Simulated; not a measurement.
# Layer-resolved density of states of C/Zr(0001)

The density of states of C/Zr(0001), projected onto the atoms of each layer (PBE, 6 × 6 k-points in the plane). Symbols along the top name the layers, the dashed line is the Fermi level. The brightest or darkest 1 % of values share one colour.

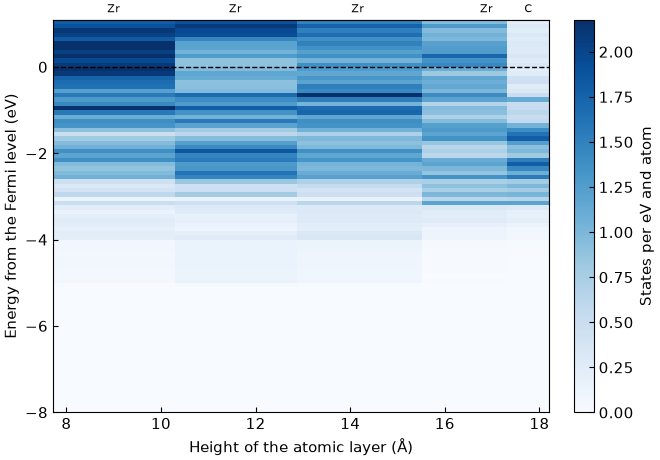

The filled C states in this window gather around −1.9 eV: 60 % of them lie within 0.75 eV of it. Within 1 eV of the Fermi level the Zr layer at 9.0 Å has the most states, 1.90 per eV and atom, and the C layer at 17.8 Å the fewest, 0.38. There is one C atom to 18.1 Å² of surface. C sits on the upper face alone, in fcc hollows; whether it would rather sit elsewhere isn't told here. The lower face is bare. Only some of the empty bands were computed, so the map stops below the last of them and may lack states near its top.

Measured cost: 4.9 min on 4 threads of Intel Xeon Platinum 8259CL at 2.50GHz (Skylake/Cascade Lake), shared host (relaxation of atoms and DOS, PBE, Zr8C, 18 atoms, k-mesh 6×6×1, cutoff 420 eV).
